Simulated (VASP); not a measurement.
# Li(111): what the settings do to the work function, part 3 of 5

Wanted: the error that each setting leaves in the work function or ionisation potential of Li(111).

VASP 6.6.1, plane waves and PAW; the level of theory is named at each step.

So far, highest filled level below the vacuum (eV): step 2 (the base run) 2.78; step 3 (another mesh, mesh points along a 3, k-mesh 3×3×1) 2.99.

### 7. Another vacuum, vacuum width 5

Level of this step: PBEsol; plane waves and PAW (Li) (VASP).

Too little vacuum lets the faces of neighbouring images overlap, and too much only costs plane waves.

File INCAR:

```
SYSTEM = Li
PREC = Normal
ENCUT = 350
EDIFF = 1E-06
NELM = 120
ISMEAR = 1
SIGMA = 0.1
LREAL = .FALSE.
ALGO = Normal
GGA = PS
NBANDS = 16
LORBIT = 11
LWAVE = .FALSE.
LCHARG = .FALSE.
KPAR = 4
IDIPOL = 3
LDIPOL = .TRUE.
DIPOL = 0.5 0.5 0.5
LVHAR = .TRUE.
LVACPOTAV = .TRUE.
```

File POSCAR:

```
Li
1.0
    4.9356053327      0.0000000000      0.0000000000
    2.4678026663      4.2743596012      0.0000000000
    0.0000000000      0.0000000000     15.0747621974
Li
11
Direct
    0.6666666667      0.6666666667      0.1658400953
    0.0000000000      0.0000000000      0.2326720763
    0.3333333333      0.3333333333      0.2995040572
    0.6666666667      0.6666666667      0.3663360381
    0.0000000000      0.0000000000      0.4331680191
    0.3333333333      0.3333333333      0.5000000000
    0.6666666667      0.6666666667      0.5668319809
    0.0000000000      0.0000000000      0.6336639619
    0.3333333333      0.3333333333      0.7004959428
    0.6666666667      0.6666666667      0.7673279237
    0.0000000000      0.0000000000      0.8341599047
```

File KPOINTS:

```
Automatic mesh
0
Gamma
6 6 1
0 0 0
```

The projector-augmented-wave data sets are Li (PBE family, release 64).

On the command line:

```sh
> mpirun -np 4 vasp_std
```

Log:

```text
[... set-up lines as in an earlier step ...]
 entering main loop
       N       E                     dE             d eps       ncg     rms          rms(c)
DAV:   1    -0.101603482082E+02   -0.10160E+02   -0.19683E+03   224   0.302E+02
DAV:   2    -0.216082126350E+02   -0.11448E+02   -0.10314E+02   280   0.393E+01
DAV:   3    -0.221744198860E+02   -0.56621E+00   -0.55883E+00   304   0.838E+00
DAV:   4    -0.221856580721E+02   -0.11238E-01   -0.11235E-01   296   0.140E+00
DAV:   5    -0.221860113427E+02   -0.35327E-03   -0.35326E-03   312   0.239E-01    0.224E+00
DAV:   6    -0.203942397924E+02    0.17918E+01   -0.54034E+00   232   0.435E+00    0.127E+00
DAV:   7    -0.201699331314E+02    0.22431E+00   -0.80165E-01   272   0.210E+00    0.691E-01
DAV:   8    -0.200548472267E+02    0.11509E+00   -0.52232E-01   272   0.153E+00    0.302E-01
DAV:   9    -0.200478371562E+02    0.70101E-02   -0.12688E-01   248   0.859E-01    0.148E-01
DAV:  10    -0.200434463322E+02    0.43908E-02   -0.10850E-02   256   0.295E-01    0.566E-02
DAV:  11    -0.200436359027E+02   -0.18957E-03   -0.21285E-03   312   0.136E-01    0.191E-02
DAV:  12    -0.200436681171E+02   -0.32214E-04   -0.20523E-04   288   0.442E-02    0.915E-03
DAV:  13    -0.200436889768E+02   -0.20860E-04   -0.55778E-05   288   0.196E-02    0.397E-03
DAV:  14    -0.200436848106E+02    0.41662E-05   -0.92349E-06   272   0.802E-03    0.116E-03
DAV:  15    -0.200436848773E+02   -0.66652E-07   -0.20778E-06   304   0.413E-03
 -----------------------------------------------------------------------------
|                                                                             |
|           W    W    AA    RRRRR   N    N  II  N    N   GGGG   !!!           |
|           W    W   A  A   R    R  NN   N  II  NN   N  G    G  !!!           |
|           W    W  A    A  R    R  N N  N  II  N N  N  G       !!!           |
|           W WW W  AAAAAA  RRRRR   N  N N  II  N  N N  G  GGG   !            |
|           WW  WW  A    A  R   R   N   NN  II  N   NN  G    G                |
|           W    W  A    A  R    R  N    N  II  N    N   GGGG   !!!           |
|                                                                             |
|     The minimum charge density times volume of the cell along the axis      |
|     of the dipole correction is larger 1E-1, which could mean that your     |
|     workfunction is not accurate as there is no field free region in        |
|     your cell. Please consider either increasing the size of your cell      |
|     along the dipole correction (vacuum dimension) or perhaps               |
|     increasing the precision of your calculation.                           |
|                                                                             |
 -----------------------------------------------------------------------------

 [... a notice as in an earlier step ...]

   1 F= -.20043685E+02 E0= -.20045855E+02  d E =0.651093E-02
 -----------------------------------------------------------------------------
|                                                                             |
|           W    W    AA    RRRRR   N    N  II  N    N   GGGG   !!!           |
|           W    W   A  A   R    R  NN   N  II  NN   N  G    G  !!!           |
|           W    W  A    A  R    R  N N  N  II  N N  N  G       !!!           |
|           W WW W  AAAAAA  RRRRR   N  N N  II  N  N N  G  GGG   !            |
|           WW  WW  A    A  R   R   N   NN  II  N   NN  G    G                |
|           W    W  A    A  R    R  N    N  II  N    N   GGGG   !!!           |
|                                                                             |
|     The minimum charge density times volume of the cell along the axis      |
|     of the dipole correction is larger 1E-1, which could mean that your     |
|     workfunction is not accurate as there is no field free region in        |
|     your cell. Please consider either increasing the size of your cell      |
|     along the dipole correction (vacuum dimension) or perhaps               |
|     increasing the precision of your calculation.                           |
|                                                                             |
 -----------------------------------------------------------------------------

 [... a notice as in an earlier step ...]
```

Run time: 4.4 s. Hardware: 4 MPI ranks of Intel Xeon 6975P-C (Granite Rapids), shared host; peak memory 0.71 GiB.

From OUTCAR (step 7):

```text
   ENCUT  =  350.0 eV  25.72 Ry    5.07 a.u.   7.53  7.53 23.00*2*pi/ulx,y,z

   NELECT =      11.0000    total number of electrons

 E-fermi :  -0.4619

 k-point     1 :       0.0000    0.0000    0.0000
  band No.  band energies     occupation
      1      -3.8038      2.00000
      2      -3.2837      2.00000
      3      -2.5383      2.00000
      4      -1.2796      2.00000
      5      -0.7484      2.00039
      6       1.3618     -0.00000
      7       1.7551      0.00000
      8       1.9708      0.00000
      9       1.9708      0.00000
     10       2.0490      0.00000
    ...

  Total       -1.6486535     -1.6486535     -0.8487957      0.0000000     -0.0000000      0.0000000
  in kB       -8.3057341     -8.3057341     -4.2761386      0.0000000     -0.0000000      0.0000000
  external PRESSURE =      -6.9625356 kB  Pullay stress =       0.0000000 kB

 POSITION                                       TOTAL-FORCE (eV/Angst)
 -----------------------------------------------------------------------------------
      4.93561      2.84957      2.50000         0.000000     -0.000000     -0.079377
      0.00000      0.00000      3.50748         0.000000      0.000000      0.199979
      2.46780      1.42479      4.51495         0.000000      0.000000     -0.055511
      4.93561      2.84957      5.52243         0.000000      0.000000     -0.066944
      0.00000      0.00000      6.52990         0.000000      0.000000     -0.027976
      2.46780      1.42479      7.53738         0.000000      0.000000      0.000000
      4.93561      2.84957      8.54486         0.000000      0.000000      0.027976
      0.00000      0.00000      9.55233         0.000000      0.000000      0.066944
      2.46780      1.42479     10.55981        -0.000000      0.000000      0.055511
      4.93561      2.84957     11.56729        -0.000000     -0.000000     -0.199979
      0.00000      0.00000     12.57476        -0.000000     -0.000000      0.079377
 -----------------------------------------------------------------------------------
    total drift:                                0.000000      0.000000      0.000000

  FREE ENERGIE OF THE ION-ELECTRON SYSTEM (eV)
  ---------------------------------------------------
  free  energy   TOTEN  =       -20.0436848773 eV

  energy  without entropy=      -20.0501958116  energy(sigma->0) =      -20.04585519

[... 4 parts as in an earlier step ...]

[... 13 further parts left out ...]
```

This step gave:

- electronic cycles: 15
- free energy (TOTEN): -20.04 eV
- energy at zero smearing: -20.05 eV
- Fermi energy: -0.4619 eV

Force by atom:

```csv
atom,x (eV/Å),y (eV/Å),z (eV/Å),size
Li1,0.000,0.000,-0.079,0.079
Li2,0.000,0.000,0.200,0.200
Li3,0.000,0.000,-0.056,0.056
Li4,0.000,0.000,-0.067,0.067
Li5,0.000,0.000,-0.028,0.028
Li6,0.000,0.000,0.000,0.000
Li7,0.000,0.000,0.028,0.028
Li8,0.000,0.000,0.067,0.067
Li9,0.000,0.000,0.056,0.056
Li10,0.000,0.000,-0.200,0.200
Li11,0.000,0.000,0.079,0.079
```

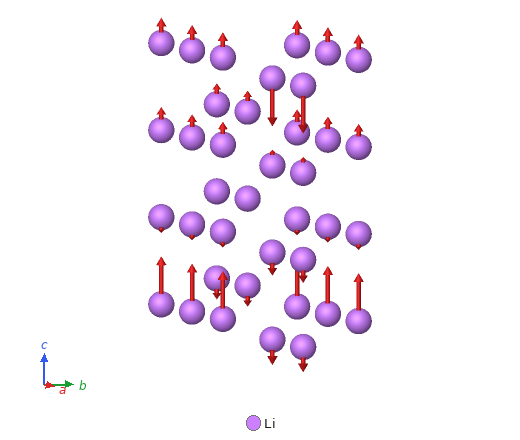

Force as arrows, the longest 0.200 eV/Å. 2×1×1 cells are drawn. Some periodic images of atoms are drawn too.

The program found no flat vacuum in this gap and printed no vacuum level, so no level below the vacuum can be given.

### 8. Another vacuum, vacuum width 8

INCAR is that of step 7.

File POSCAR:

```
Li
1.0
    4.9356053327      0.0000000000      0.0000000000
    2.4678026663      4.2743596012      0.0000000000
    0.0000000000      0.0000000000     18.0747621974
Li
11
Direct
    0.6666666667      0.6666666667      0.2213030499
    0.0000000000      0.0000000000      0.2770424399
    0.3333333333      0.3333333333      0.3327818299
    0.6666666667      0.6666666667      0.3885212199
    0.0000000000      0.0000000000      0.4442606100
    0.3333333333      0.3333333333      0.5000000000
    0.6666666667      0.6666666667      0.5557393900
    0.0000000000      0.0000000000      0.6114787801
    0.3333333333      0.3333333333      0.6672181701
    0.6666666667      0.6666666667      0.7229575601
    0.0000000000      0.0000000000      0.7786969501
```

KPOINTS is that of step 7.

On the command line:

```sh
> mpirun -np 4 vasp_std
```

Log:

```text
[... set-up lines as in an earlier step ...]
 entering main loop
       N       E                     dE             d eps       ncg     rms          rms(c)
DAV:   1    -0.104411399809E+02   -0.10441E+02   -0.19057E+03   224   0.291E+02
DAV:   2    -0.216596287156E+02   -0.11218E+02   -0.10088E+02   296   0.378E+01
DAV:   3    -0.222413023081E+02   -0.58167E+00   -0.57828E+00   320   0.883E+00
DAV:   4    -0.222618177224E+02   -0.20515E-01   -0.20513E-01   280   0.187E+00
[...]
DAV:  15    -0.200141210825E+02   -0.22876E-04   -0.39871E-05   280   0.200E-02    0.263E-03
DAV:  16    -0.200141304991E+02   -0.94166E-05   -0.21059E-05   280   0.175E-02    0.869E-04
DAV:  17    -0.200141303856E+02    0.11353E-06   -0.12542E-06   288   0.338E-03
 [... a notice as in an earlier step ...]

   1 F= -.20014130E+02 E0= -.20013231E+02  d E =-.269903E-02
 [... a notice as in an earlier step ...]
```

The job ended after 5.4 s (4 MPI ranks; peak memory 0.8 GiB).

Parts of OUTCAR (step 8):

```text
  Total       -1.2965640     -1.2965640     -1.1332451      0.0000000     -0.0000000     -0.0000000
  in kB       -5.4477915     -5.4477915     -4.7615720      0.0000000     -0.0000000     -0.0000000
  external PRESSURE =      -5.2190517 kB  Pullay stress =       0.0000000 kB

 POSITION                                       TOTAL-FORCE (eV/Angst)
 -----------------------------------------------------------------------------------
      4.93561      2.84957      4.00000         0.000000     -0.000000      0.040774
      0.00000      0.00000      5.00748         0.000000      0.000000      0.207118
      2.46780      1.42479      6.01495         0.000000      0.000000     -0.092998
      4.93561      2.84957      7.02243         0.000000      0.000000     -0.083064
      0.00000      0.00000      8.02990         0.000000     -0.000000      0.003921
      2.46780      1.42479      9.03738         0.000000      0.000000      0.000000
      4.93561      2.84957     10.04486         0.000000      0.000000     -0.003921
      0.00000      0.00000     11.05233         0.000000      0.000000      0.083064
      2.46780      1.42479     12.05981         0.000000     -0.000000      0.092998
      4.93561      2.84957     13.06729        -0.000000      0.000000     -0.207118
      0.00000      0.00000     14.07476        -0.000000      0.000000     -0.040774
 -----------------------------------------------------------------------------------
    total drift:                                0.000000      0.000000      0.000000

  FREE ENERGIE OF THE ION-ELECTRON SYSTEM (eV)
  ---------------------------------------------------
  free  energy   TOTEN  =       -20.0141303856 eV

  energy  without entropy=      -20.0114313526  energy(sigma->0) =      -20.01323071

[... 1 part as in an earlier step ...]

[... 2 further parts left out ...]
[key lines of the parts left out:]
E-fermi :  -0.7221
```

The program found no flat vacuum in this gap and printed no vacuum level, so no level below the vacuum can be given.

### 9. Another vacuum, vacuum width 24

INCAR is that of step 8.

File POSCAR:

```
Li
1.0
    4.9356053327      0.0000000000      0.0000000000
    2.4678026663      4.2743596012      0.0000000000
    0.0000000000      0.0000000000     34.0747621974
Li
11
Direct
    0.6666666667      0.6666666667      0.3521668011
    0.0000000000      0.0000000000      0.3817334408
    0.3333333333      0.3333333333      0.4113000806
    0.6666666667      0.6666666667      0.4408667204
    0.0000000000      0.0000000000      0.4704333602
    0.3333333333      0.3333333333      0.5000000000
    0.6666666667      0.6666666667      0.5295666398
    0.0000000000      0.0000000000      0.5591332796
    0.3333333333      0.3333333333      0.5886999194
    0.6666666667      0.6666666667      0.6182665592
    0.0000000000      0.0000000000      0.6478331989
```

KPOINTS is that of step 8.

On the command line:

```sh
> mpirun -np 4 vasp_std
```

Log:

```text
[... set-up lines as in an earlier step ...]
 entering main loop
       N       E                     dE             d eps       ncg     rms          rms(c)
DAV:   1    -0.152495320509E+01   -0.15250E+01   -0.17879E+03   224   0.268E+02
DAV:   2    -0.211144996289E+02   -0.19590E+02   -0.17950E+02   352   0.464E+01
DAV:   3    -0.222047916318E+02   -0.10903E+01   -0.10694E+01   280   0.117E+01
DAV:   4    -0.222626454414E+02   -0.57854E-01   -0.57830E-01   352   0.309E+00
[...]
DAV:  20    -0.200187925738E+02   -0.25640E-05   -0.10761E-07   264   0.963E-04    0.206E-04
DAV:  21    -0.200187946214E+02   -0.20476E-05   -0.12293E-07   280   0.684E-04    0.373E-05
DAV:  22    -0.200187948276E+02   -0.20621E-06   -0.93896E-09   248   0.317E-04
   1 F= -.20018795E+02 E0= -.20018491E+02  d E =-.911431E-03
```

Elapsed: 13 s, on 4 MPI ranks; peak memory 1.2 GiB.

From OUTCAR (step 9):

```text
  Total       -1.2504994     -1.2504994     -1.2203741      0.0000000     -0.0000000      0.0000000
  in kB       -2.7870821     -2.7870821     -2.7199396      0.0000000     -0.0000000      0.0000000
  external PRESSURE =      -2.7647013 kB  Pullay stress =       0.0000000 kB

 POSITION                                       TOTAL-FORCE (eV/Angst)
 -----------------------------------------------------------------------------------
      4.93561      2.84957     12.00000        -0.000000     -0.000000      0.044769
      0.00000      0.00000     13.00748        -0.000000      0.000000      0.206499
      2.46780      1.42479     14.01495         0.000000     -0.000000     -0.093714
      4.93561      2.84957     15.02243         0.000000     -0.000000     -0.087550
      0.00000      0.00000     16.02990         0.000000     -0.000000      0.010342
      2.46780      1.42479     17.03738         0.000000     -0.000000     -0.000000
      4.93561      2.84957     18.04486         0.000000     -0.000000     -0.010342
      0.00000      0.00000     19.05233         0.000000     -0.000000      0.087550
      2.46780      1.42479     20.05981         0.000000     -0.000000      0.093714
      4.93561      2.84957     21.06729         0.000000     -0.000000     -0.206499
      0.00000      0.00000     22.07476         0.000000     -0.000000     -0.044769
 -----------------------------------------------------------------------------------
    total drift:                                0.000000      0.000000      0.000000

  FREE ENERGIE OF THE ION-ELECTRON SYSTEM (eV)
  ---------------------------------------------------
  free  energy   TOTEN  =       -20.0187948276 eV

  energy  without entropy=      -20.0178833963  energy(sigma->0) =      -20.01849102

[... 1 part as in an earlier step ...]

[... 2 further parts left out ...]
[key lines of the parts left out:]
E-fermi :  -1.6795
```

Against the base run its depth below the vacuum changes by -0.00 eV and the energy by -0.0 meV an atom.

### 10. Side by side

Times are for 4 MPI ranks of Intel Xeon 6975P-C (Granite Rapids), shared host. The series side by side:

| no. | vacuum width | electronic cycles | pressure (GPa) | time | memory (GiB) |
| --- | --- | --- | --- | --- | --- |
| 1 | 5 | 15 | -0.6963 | 4.4 s | 0.71 |
| 2 | 8 | 17 | -0.5219 | 5.4 s | 0.8 |
| 3 | 24 | 22 | -0.2765 | 13 s | 1.2 |

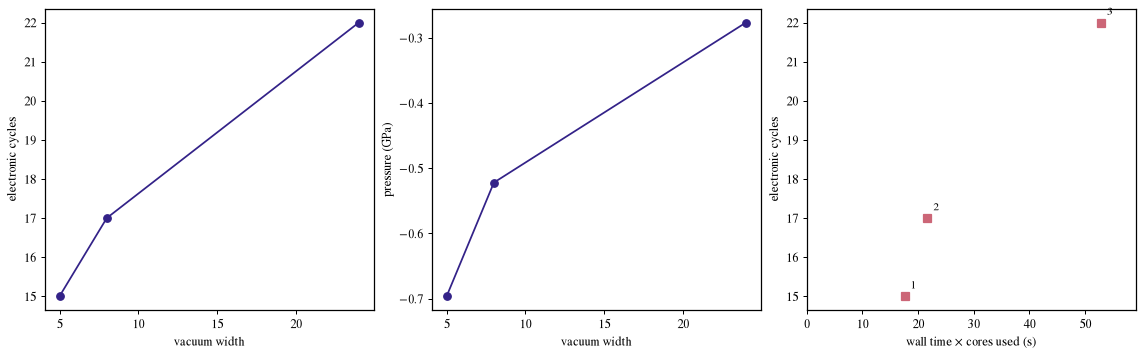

The series as plots; the last panel sets the first result against cost, with the runs numbered as in the table.

### 11. A lower cutoff, ENCUT 210

A lower cutoff is cheaper, and the test is whether a potential difference survives it better than the total energy.

Changes to INCAR since step 9:

```diff
@@ -2,3 +2,3 @@
 PREC = Normal
-ENCUT = 350
+ENCUT = 210
 EDIFF = 1E-06
```

File POSCAR:

```
Li
1.0
    4.9356053327      0.0000000000      0.0000000000
    2.4678026663      4.2743596012      0.0000000000
    0.0000000000      0.0000000000     28.0747621974
Li
11
Direct
    0.6666666667      0.6666666667      0.3205726174
    0.0000000000      0.0000000000      0.3564580939
    0.3333333333      0.3333333333      0.3923435704
    0.6666666667      0.6666666667      0.4282290470
    0.0000000000      0.0000000000      0.4641145235
    0.3333333333      0.3333333333      0.5000000000
    0.6666666667      0.6666666667      0.5358854765
    0.0000000000      0.0000000000      0.5717709530
    0.3333333333      0.3333333333      0.6076564296
    0.6666666667      0.6666666667      0.6435419061
    0.0000000000      0.0000000000      0.6794273826
```

KPOINTS is that of step 9.

On the command line:

```sh
> mpirun -np 4 vasp_std
```

Log:

```text
[... set-up lines as in an earlier step ...]
 entering main loop
       N       E                     dE             d eps       ncg     rms          rms(c)
DAV:   1    -0.938874204552E+01   -0.93887E+01   -0.15531E+03   224   0.192E+02
DAV:   2    -0.215193232786E+02   -0.12131E+02   -0.11170E+02   320   0.363E+01
DAV:   3    -0.222218724608E+02   -0.70255E+00   -0.69771E+00   304   0.930E+00
DAV:   4    -0.222545064179E+02   -0.32634E-01   -0.32632E-01   328   0.230E+00
[...]
DAV:  20    -0.200094364486E+02   -0.50076E-05   -0.31997E-07   296   0.108E-03    0.198E-04
DAV:  21    -0.200094416634E+02   -0.52148E-05   -0.49016E-07   224   0.990E-04    0.468E-05
DAV:  22    -0.200094418635E+02   -0.20008E-06   -0.10312E-08   280   0.302E-04
 [... a notice as in an earlier step ...]

   1 F= -.20009442E+02 E0= -.20009135E+02  d E =-.921552E-03
```

Wall time 5 s (4 MPI ranks); peak memory 0.65 GiB.

OUTCAR, selected parts (step 11):

```text
  Total       -1.2729035     -1.2729035     -1.2450904      0.0000000      0.0000000      0.0000000
  in kB       -3.4433287     -3.4433287     -3.3680917      0.0000000      0.0000000      0.0000000
  external PRESSURE =      -3.4182497 kB  Pullay stress =       0.0000000 kB

 POSITION                                       TOTAL-FORCE (eV/Angst)
 -----------------------------------------------------------------------------------
      4.93561      2.84957      9.00000        -0.000000     -0.000000      0.042992
      0.00000      0.00000     10.00748         0.000000     -0.000000      0.205694
      2.46780      1.42479     11.01495        -0.000000     -0.000000     -0.094324
      4.93561      2.84957     12.02243        -0.000000     -0.000000     -0.087385
      0.00000      0.00000     13.02990        -0.000000     -0.000000      0.010224
      2.46780      1.42479     14.03738        -0.000000     -0.000000     -0.000000
      4.93561      2.84957     15.04486         0.000000     -0.000000     -0.010224
      0.00000      0.00000     16.05233        -0.000000     -0.000000      0.087385
      2.46780      1.42479     17.05981         0.000000      0.000000      0.094324
      4.93561      2.84957     18.06729         0.000000      0.000000     -0.205694
      0.00000      0.00000     19.07476         0.000000      0.000000     -0.042992
 -----------------------------------------------------------------------------------
    total drift:                                0.000000      0.000000      0.000000

  FREE ENERGIE OF THE ION-ELECTRON SYSTEM (eV)
  ---------------------------------------------------
  free  energy   TOTEN  =       -20.0094418635 eV

  energy  without entropy=      -20.0085203114  energy(sigma->0) =      -20.00913468

[... 1 part as in an earlier step ...]

[... 2 further parts left out ...]
[key lines of the parts left out:]
E-fermi :  -1.4442
```

Numbers from this step:

* free energy (TOTEN): -20.01 eV
* energy at zero smearing: -20.01 eV
* Fermi energy: -1.444 eV
* vacuum levels: 1.333, 1.333 eV

Against the base run its depth below the vacuum changes by -0.00 eV and the energy by +0.8 meV an atom.

(Part 3 of 5 ends here.)

[Lines on the potential files, build, host, timing and source positions are cut from VASP's logs without a mark.]

[Logs are printed without paths, hosts, clocks, repeated set-up lines and the standing remarks that a program may print on its own settings, such as how far it seeks lower states.]

[Hosts, paths, dates, database ids (printed as entryN), source tags and the programs' standing remarks are cut or masked in the printed files.]

[Runs that stopped without an error message from VASP are left out.]

[In band tables of VASP the shares of atoms and orbitals are scaled to a sum of 1 inside the atoms' spheres.]
